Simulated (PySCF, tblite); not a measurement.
# C₇H₉OS−: geometry, infrared bands and NMR shifts

Aim: predict the infrared bands and NMR shifts of C₇H₉OS− (`CCCc1ccsc1[O-]`).

The runs use tblite 0.8.0 and PySCF 2.14.0, with density-fitted response routines of our own; the level of theory stands in each step. All values are computed, except where a source is named. Atoms are numbered from 0 throughout.

**1. Starting geometry**

18 atoms, charge -1, multiplicity 1; geometry from: force field or distance geometry start.

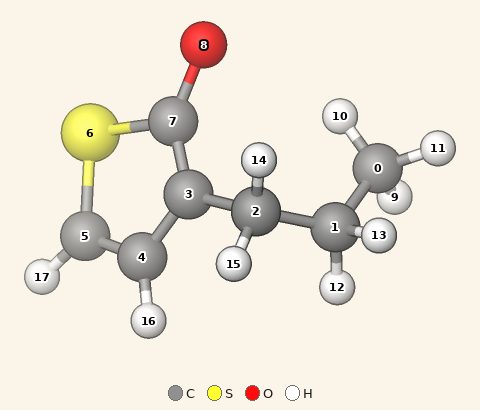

As it starts; carbon grey, sulfur yellow, oxygen red, hydrogen white, atoms numbered.

**2. Optimising the geometry with GFN2-xTB**

What the job is given:

```
{"job": {"kind": "relax", "xc": "GFN2-xTB", "basis": "xTB"}, "charge": -1, "multiplicity": 1}
C      2.034700    -0.485700    -0.871800
C      1.607800     0.126300     0.418800
C      0.433700     0.976300     0.522000
C     -0.892100     0.373400     0.095500
C     -1.679700    -0.277700     1.023700
C     -2.830000    -0.841800     0.522900
S     -2.917000    -0.543000    -1.184500
C     -1.326300     0.376200    -1.165800
O     -0.871100     0.884400    -2.364900
H      2.116700    -1.618300    -0.780800
H      1.331200    -0.255500    -1.660000
H      3.074600    -0.191900    -1.188000
H      1.571300    -0.754600     1.164400
H      2.518300     0.759400     0.731100
H      0.591900     1.931500    -0.047900
H      0.266200     1.316500     1.582800
H     -1.441000    -0.356800     2.100400
H     -3.597900    -1.412400     1.090500
```

On the command line:

```
> OMP_NUM_THREADS=1 python probes_run.py task.json out
```

The driver reads the jobs from task.json and runs them one after another.

Output:

```text
step      E/eV     max force
  0    -736.41117    7.168
  1    -737.21408    4.614
  2    -737.35892    1.482
  3    -737.39164    0.547
  4    -737.42460    0.614
  5    -737.44702    0.569
  6    -737.45965    0.257
  7    -737.46613    0.241
  8    -737.47496    0.390
  9    -737.48308    0.387
 10    -737.49038    0.256
 11    -737.49693    0.193
 12    -737.50392    0.265
 13    -737.51105    0.343
 14    -737.51722    0.270
 15    -737.52200    0.178
 16    -737.52583    0.173
 17    -737.52873    0.158
 18    -737.53056    0.137
 19    -737.53169    0.083
 20    -737.53265    0.114
 21    -737.53357    0.113
 22    -737.53423    0.058
 23    -737.53464    0.063
 24    -737.53498    0.063
 25    -737.53538    0.073
 26    -737.53584    0.069
 27    -737.53641    0.051
 28    -737.53713    0.083
 29    -737.53801    0.101
 30    -737.53890    0.081
 31    -737.53959    0.068
 32    -737.54015    0.065
 33    -737.54081    0.088
 34    -737.54167    0.110
 35    -737.54256    0.090
 36    -737.54331    0.065
 37    -737.54399    0.077
 38    -737.54479    0.091
 39    -737.54589    0.108
 40    -737.54715    0.095
 41    -737.54834    0.084
 42    -737.54944    0.088
 43    -737.55056    0.084
 44    -737.55167    0.083
 45    -737.55268    0.066
 46    -737.55356    0.072
 47    -737.55443    0.074
 48    -737.55532    0.065
 49    -737.55613    0.062
 50    -737.55677    0.072
 51    -737.55738    0.087
 52    -737.55829    0.089
 53    -737.56120    0.126
 54    -737.56374    0.138
 55    -737.56804    0.176
 56    -737.57238    0.158
 57    -737.57282    0.433
 58    -737.58161    0.159
 59    -737.58646    0.143
 60    -737.58821    0.548
 61    -737.59834    0.146
 62    -737.60159    0.127
 63    -737.60400    0.327
 64    -737.60678    0.161
 65    -737.60893    0.090
 66    -737.61120    0.055
 67    -737.61187    0.072
 68    -737.61253    0.073
 69    -737.61334    0.055
 70    -737.61395    0.052
 71    -737.61440    0.043
 72    -737.61468    0.030
 73    -737.61485    0.030
 74    -737.61496    0.031
 75    -737.61506    0.024
 76    -737.61516    0.021
 77    -737.61525    0.020
 78    -737.61535    0.034
 79    -737.61543    0.024
 80    -737.61553    0.022
 81    -737.61565    0.024
 82    -737.61575    0.025
 83    -737.61588    0.028
 84    -737.61603    0.029
 85    -737.61626    0.036
 86    -737.61662    0.043
 87    -737.61720    0.051
 88    -737.61794    0.059
 89    -737.61859    0.043
 90    -737.61905    0.050
 91    -737.61940    0.050
 92    -737.61970    0.053
 93    -737.62000    0.033
 94    -737.62023    0.028
 95    -737.62035    0.031
 96    -737.62059    0.031
 97    -737.62077    0.029
 98    -737.62091    0.026
 99    -737.62104    0.024
100    -737.62118    0.028
101    -737.62133    0.027
102    -737.62146    0.029
103    -737.62159    0.025
104    -737.62172    0.026
105    -737.62188    0.026
106    -737.62202    0.024
107    -737.62211    0.021
108    -737.62215    0.015
109    -737.62218    0.014
110    -737.62222    0.013
111    -737.62226    0.020
112    -737.62229    0.013
113    -737.62231    0.015
114    -737.62233    0.010
```

Hardware: 1 thread of Arm Neoverse V1, shared host.

Along the way: (not every step is listed)

| step | energy from step 0 (eV) | largest force (eV/Å) |
| --- | --- | --- |
| 0 | 0.0000 | 7.1680 |
| 1 | -0.8029 | 4.6139 |
| 2 | -0.9478 | 1.4821 |
| 3 | -0.9805 | 0.5465 |
| 4 | -1.0134 | 0.6138 |
| 5 | -1.0358 | 0.5687 |
| 6 | -1.0485 | 0.2566 |
| 7 | -1.0550 | 0.2409 |
| 8 | -1.0638 | 0.3902 |
| 18 | -1.1194 | 0.1366 |
| 28 | -1.1260 | 0.0826 |
| 38 | -1.1336 | 0.0906 |
| 48 | -1.1442 | 0.0655 |
| 58 | -1.1704 | 0.1589 |
| 68 | -1.2014 | 0.0731 |
| 78 | -1.2042 | 0.0342 |
| 88 | -1.2068 | 0.0591 |
| 98 | -1.2097 | 0.0257 |
| 108 | -1.2110 | 0.0148 |
| 109 | -1.2110 | 0.0139 |
| 110 | -1.2111 | 0.0131 |
| 111 | -1.2111 | 0.0195 |
| 112 | -1.2111 | 0.0132 |
| 113 | -1.2111 | 0.0148 |
| 114 | -1.2112 | 0.0100 |

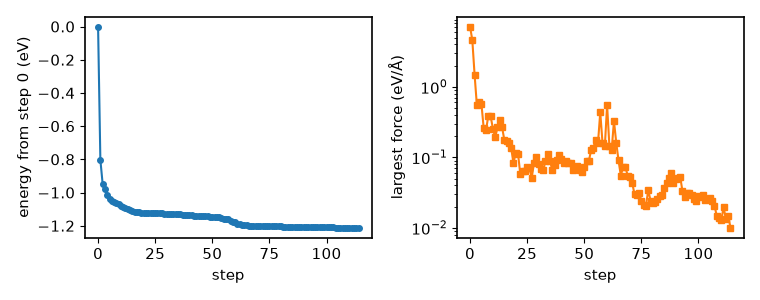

Energy and force, step by step.

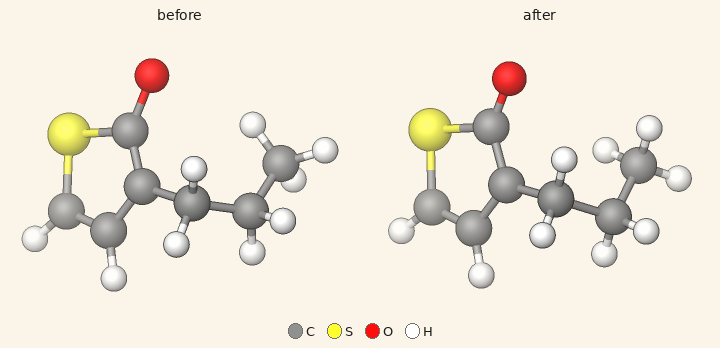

The geometry before (left) and after (right).

Close pairs (by a distance rule), those that changed most:

| bond | before (Å) | after (Å) | change (Å) |
| --- | --- | --- | --- |
| C7–O8 | 1.380 | 1.231 | -0.148 |
| C1–C2 | 1.453 | 1.536 | +0.083 |
| C1–H12 | 1.155 | 1.094 | -0.061 |
| C1–H13 | 1.152 | 1.097 | -0.055 |
| C3–C7 | 1.334 | 1.386 | +0.052 |
| C0–H9 | 1.139 | 1.091 | -0.048 |
| C5–H17 | 1.112 | 1.074 | -0.038 |
| C0–H11 | 1.126 | 1.088 | -0.038 |

The final coordinates are the input of the step that follows.

**3. Infrared spectrum with GFN2-xTB**

What the job is given:

```
{"job": {"kind": "ir", "xc": "GFN2-xTB", "basis": "xTB"}, "charge": -1, "multiplicity": 1}
C      1.937866    -0.574414    -0.809223
C      1.640459     0.033741     0.554045
C      0.492539     1.051703     0.474586
C     -0.815569     0.420718     0.094365
C     -1.610602    -0.328115     0.987855
C     -2.742651    -0.842811     0.455275
S     -2.909807    -0.423936    -1.229553
C     -1.311525     0.524263    -1.195272
O     -0.904307     1.095222    -2.207137
H      2.723731    -1.328568    -0.745252
H      1.036711    -1.034646    -1.205229
H      2.248252     0.199960    -1.507822
H      1.362748    -0.760888     1.252897
H      2.541243     0.523232     0.945172
H      0.742834     1.808073    -0.274065
H      0.400675     1.550923     1.448746
H     -1.335025    -0.472458     2.025070
H     -3.506331    -1.435682     0.923885
```

Output:

```text
mode    cm-1     km/mol
  1      39.6      1.75
  2      72.0      1.89
  3     107.1      0.18
  4     178.8      1.75
  5     213.9      2.39
  6     255.4      1.91
  7     317.7      2.43
  8     391.2      1.22
  9     401.0      2.70
 10     440.5      4.19
 11     499.3      6.02
 12     555.7     31.07
 13     590.6     27.57
 14     642.2      1.01
 15     691.7     30.47
 16     788.5      3.84
 17     820.1      2.74
 18     823.7     20.61
 19     878.5     45.45
 20     895.9      1.64
 21     937.5     12.21
 22    1063.0     10.14
 23    1070.9     15.89
 24    1084.7      1.05
 25    1108.8      0.58
 26    1202.3      5.61
 27    1214.9      1.94
 28    1256.6      0.18
 29    1298.3      9.30
 30    1339.4     15.49
 31    1344.4      9.88
 32    1404.6     28.93
 33    1409.9      9.18
 34    1475.5      1.18
 35    1496.7      1.05
 36    1500.1      2.91
 37    1509.1      3.30
 38    1548.8    119.32
 39    1724.8    667.48
 40    2878.6     92.49
 41    2900.3    174.35
 42    2949.6     25.64
 43    2963.7     61.01
 44    2983.6    116.61
 45    3022.5    125.79
 46    3028.0     55.70
 47    3050.3     19.75
 48    3103.5     81.69
```

Hardware: 1 thread of Arm Neoverse V1, shared host.

The strongest bands and the atoms that carry them (share of the mass-weighted mode):

| cm⁻¹ | km/mol | atoms |
| --- | --- | --- |
| 1549 | 119.3 | C4 54 %, C5 32 % |
| 1725 | 667.5 | C7 66 %, O8 24 % |
| 2879 | 92.5 | H15 89 % |
| 2900 | 174.3 | H13 85 % |
| 2964 | 61.0 | H14 82 % |
| 2984 | 116.6 | H9 91 % |
| 3022 | 125.8 | H16 90 % |
| 3104 | 81.7 | H17 91 % |

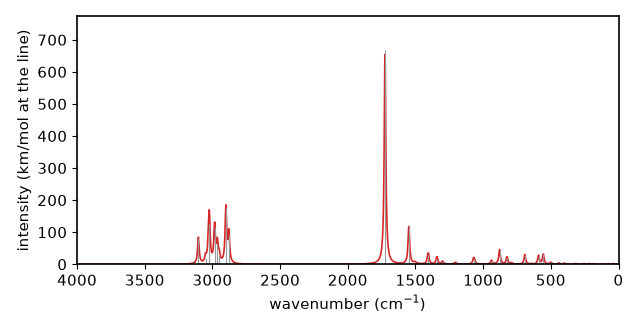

The infrared spectrum from these modes, unscaled. Lines are broadened to a width of 14 cm⁻¹ (Lorentzian).

**4. NMR shieldings: PBE0/pcSseg-1**

Same as in step 3 but for these lines:

```diff
@@ -1,2 +1,2 @@
-{"job": {"kind": "ir", "xc": "GFN2-xTB", "basis": "xTB"}, "charge": -1, "multiplicity": 1}
+{"job": {"kind": "nmr", "xc": "PBE0", "basis": "pcSseg-1"}, "charge": -1, "multiplicity": 1}
 C      1.937866    -0.574414    -0.809223
```

Level: GIAO PBE0/pcSseg-1 NMR shielding, non-relativistic, gas phase.

Output:

```text
coarse grid: 15896 points
cycle   1  E = -744.7631106988  dE =  1.410e+00  |g| = 8.974e-01  |ddm| = 4.089e+00
cycle   2  E = -744.1526224290  dE =  6.105e-01  |g| = 1.886e+00  |ddm| = 4.181e+00
cycle   3  E = -744.9153554896  dE = -7.627e-01  |g| = 3.432e-01  |ddm| = 3.511e+00
cycle   4  E = -744.9435031288  dE = -2.815e-02  |g| = 1.153e-01  |ddm| = 5.609e-01
cycle   5  E = -744.9462199678  dE = -2.717e-03  |g| = 4.940e-02  |ddm| = 1.765e-01
cycle   6  E = -744.9468454503  dE = -6.255e-04  |g| = 1.121e-02  |ddm| = 7.679e-02
cycle   7  E = -744.9468774318  dE = -3.198e-05  |g| = 4.387e-03  |ddm| = 1.966e-02
cycle   8  E = -744.9468816271  dE = -4.195e-06  |g| = 1.243e-03  |ddm| = 5.729e-03
final grid: 149760 points
cycle   9  E = -745.0141754712  dE = -3.116e-05  |g| = 1.268e-02  |ddm| = 4.528e-02
cycle  10  E = -745.0140972554  dE =  7.822e-05  |g| = 2.284e-02  |ddm| = 3.983e-02
cycle  11  E = -745.0142087525  dE = -1.115e-04  |g| = 3.296e-03  |ddm| = 3.017e-02
cycle  12  E = -745.0142111725  dE = -2.420e-06  |g| = 3.805e-04  |ddm| = 4.222e-03
cycle  13  E = -745.0142112013  dE = -2.882e-08  |g| = 2.339e-04  |ddm| = 8.781e-04
cycle  14  E = -745.0142112157  dE = -1.438e-08  |g| = 5.972e-05  |ddm| = 3.236e-04
cycle  15  E = -745.0142112165  dE = -8.206e-10  |g| = 2.352e-05  |ddm| = 8.980e-05
converged SCF energy = -745.0142112165

GIAO shielding tensors (ppm)
atom      isotropic    diamagn.    paramagn.     s11        s22        s33       span
  0 C      172.564     246.357     -73.792    157.674    174.378    185.641     27.967
  1 C      154.633     246.665     -92.032    144.898    149.760    169.243     24.345
  2 C      154.310     243.336     -89.026    139.435    155.785    167.711     28.276
  3 C       93.743     259.825    -166.081     56.065     79.490    145.675     89.610
  4 C       59.151     247.081    -187.930    -29.405     65.387    141.472    170.877
  5 C       93.497     259.044    -165.548      9.583    126.241    144.667    135.084
  6 S      334.279    1056.247    -721.968    127.990    434.295    440.551    312.561
  7 C        0.446     244.369    -243.923    -59.692     28.219     32.813     92.505
  8 O       14.694     403.253    -388.559   -224.515    -23.183    291.780    516.295
  9 H       31.461      29.144       2.317     26.786     28.729     38.868     12.083
 10 H       29.787      30.432      -0.645     24.371     30.697     34.293      9.922
 11 H       31.110      30.307       0.803     27.169     29.008     37.153      9.984
 12 H       30.762      31.893      -1.132     26.455     30.052     35.778      9.323
 13 H       30.519      30.721      -0.202     26.040     28.597     36.920     10.880
 14 H       29.341      31.478      -2.137     25.669     28.714     33.639      7.970
 15 H       29.577      30.897      -1.321     24.127     28.717     35.886     11.759
 16 H       25.720      32.421      -6.701     23.471     25.651     28.039      4.569
 17 H       27.111      31.915      -4.804     23.866     26.276     31.192      7.325
```

Wall time 45 s (1 thread of Arm Neoverse V1, shared host); peak memory 0.92 GiB.

Shifts follow as δ = σ(reference) − σ, with reference shieldings (ppm) from runs at the same level and on the same kind of geometry: 1H TMS 31.72, 13C TMS 186.9, 17O H2O 336.1, 33S CS2 504. The references are single molecules in the gas phase, so shifts against H2O, NH3 or PH3 are not on the usual liquid scales. Atoms listed in one row are averaged.

| atoms | environment | σ (ppm) | δ (ppm) |
| --- | --- | --- | --- |
| C7 | substituted aromatic carbon next to the ring sulfur | 0.4 | 186.5 |
| C4 | aromatic CH | 59.2 | 127.8 |
| C5 | aromatic CH next to the ring sulfur | 93.5 | 93.4 |
| C3 | substituted aromatic carbon | 93.7 | 93.2 |
| C2 | sp3 CH2 on an aromatic ring | 154.3 | 32.6 |
| C1 | sp3 CH2 | 154.6 | 32.3 |
| C0 | methyl carbon | 172.6 | 14.4 |
| H16 | hydrogen on an aromatic CH | 25.72 | 6.00 |
| H17 | hydrogen on an aromatic CH next to the ring sulfur | 27.11 | 4.61 |
| H14, H15 | hydrogen on an sp3 CH2 on an aromatic ring | 29.46 | 2.26 |
| H12, H13 | hydrogen on an sp3 CH2 | 30.64 | 1.08 |
| H9, H10, H11 | hydrogen on a methyl carbon | 30.79 | 0.93 |
| S6 | aromatic ring sulfur | 334 | 169 |
| O8 | oxygen bonded to C | 14.7 | 321.4 |

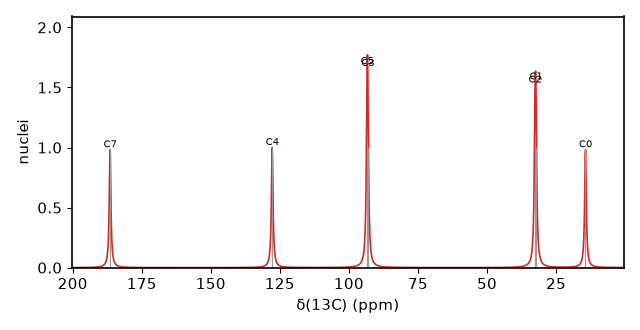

13C lines at the computed shifts, without couplings. Lines are broadened to a width of 0.69 ppm (Lorentzian).

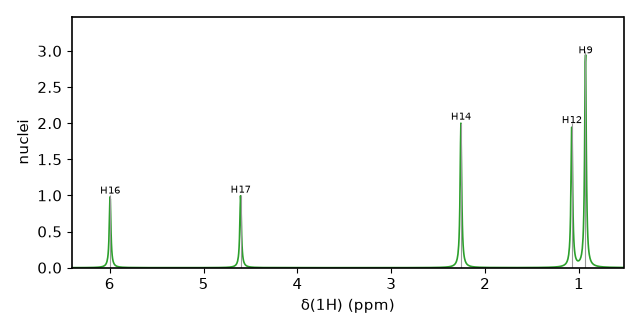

1H lines at the computed shifts, without couplings. Lines are broadened to a width of 0.02 ppm (Lorentzian).

The run also stored atomic charges by several schemes (e):

| atoms | Mulliken | IAO | Hirshfeld | ESP fit |
| --- | --- | --- | --- | --- |
| C0 | -0.26 | -0.41 | -0.13 | -0.30 |
| C1 | -0.26 | -0.24 | -0.08 | 0.35 |
| C2 | -0.08 | -0.25 | -0.08 | -0.21 |
| C3 | -0.43 | -0.22 | -0.11 | -0.10 |
| C4 | 0.01 | -0.19 | -0.12 | -0.26 |
| C5 | -0.32 | -0.40 | -0.18 | -0.44 |
| S6 | -0.05 | 0.03 | -0.12 | -0.24 |
| C7 | 0.18 | 0.19 | 0.04 | 0.36 |
| O8 | -0.52 | -0.60 | -0.39 | -0.58 |

ESP fit charges:

C0 -0.30; C1 0.35; C2 -0.21; C3 -0.10; C4 -0.26; C5 -0.44; S6 -0.24; C7 0.36; O8 -0.58; H9 0.01; H10 0.10; H11 0.06; H12 -0.07; H13 -0.11; H14 0.06; H15 0.02; H16 0.16; H17 0.21

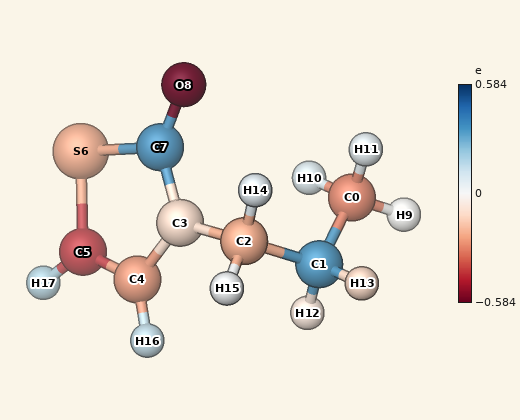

ESP fit charges, as colours on the atoms.

Mayer bond orders: C0–C1 1.05, C1–C2 1.03, C2–C3 1.06, C3–C4 1.24, C4–C5 1.59, C5–S6 1.07, S6–C7 0.94, C7–O8 1.77, C7–C3 1.33.

Ring of atoms C3, C4, C5, S6, C7: NICS(0) -9.7, NICS(1) -7.0, NICS(1)zz -13.7 ppm.

Orbitals, density, ELF and potential are computed afterwards from the orbital file.

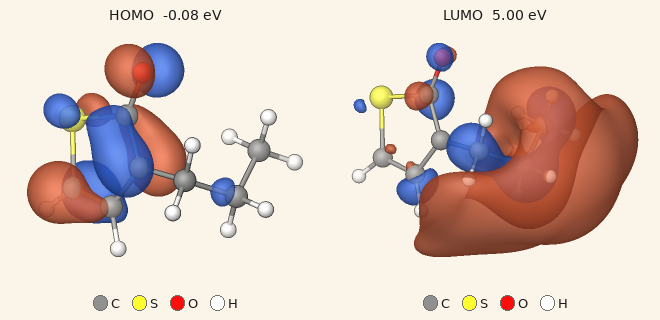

PBE0/pcSseg-1 orbitals near the gap, drawn at the value that encloses 70 % of each; the two colours are the two signs.

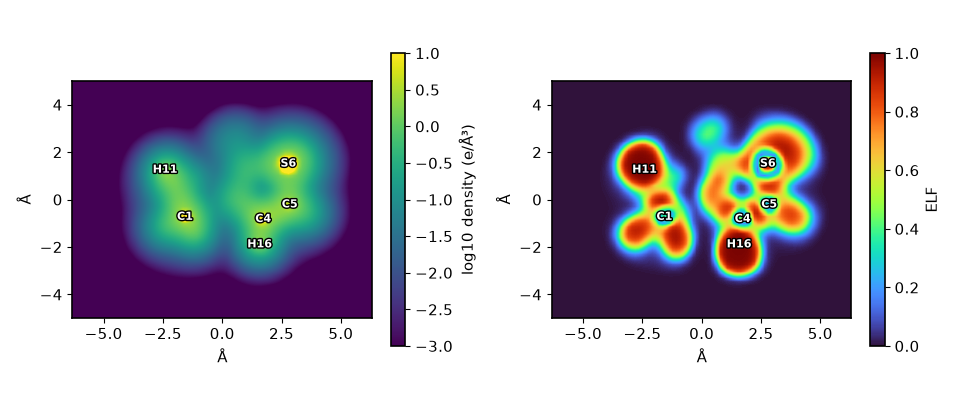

Density (left) and ELF (right) in a plane through or near 6 of the atoms.

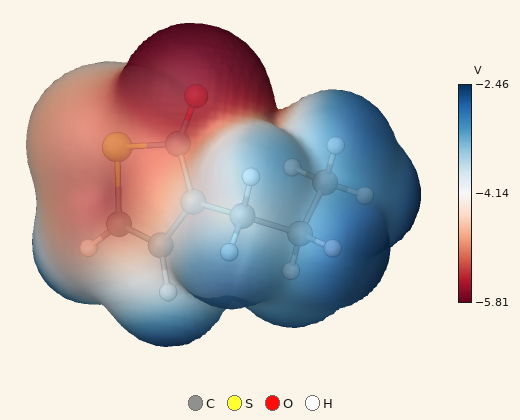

The potential that a unit positive charge feels on the 0.002 e/bohr³ surface, from -5.81 V near O8 to -2.46 V near H9.

**5. Summary of results**

```
                                 quantity                                           value
strongest single infrared mode (GFN2-xTB)                           1725 cm⁻¹, 667 km/mol
             zero-point energy (GFN2-xTB)                                   87.9 kcal/mol
   13C shifts against TMS (PBE0/pcSseg-1)  186.5, 127.8, 93.4, 93.2, 32.6, 32.3, 14.4 ppm
    1H shifts against TMS (PBE0/pcSseg-1)                6.00, 4.61, 2.26, 1.08, 0.93 ppm
   33S shifts against CS2 (PBE0/pcSseg-1)                                         169 ppm
   17O shifts against H2O (PBE0/pcSseg-1)                                       321.4 ppm
```

In words: Over 114 steps the energy fell by 1.211 eV; of the bonded pairs, C7–O8 changed most, 1.380 to 1.231 Å. No mode is imaginary among the 48: a minimum at this level. The strongest single mode, at 1725 cm⁻¹, moves mainly C7. Unscaled tight-binding wavenumbers are off by several per cent, some by more. Its intensities can rank the bands wrongly. At PBE0/pcSseg-1: The largest span, 516 ppm, is at O8, where the paramagnetic term is -389 ppm.
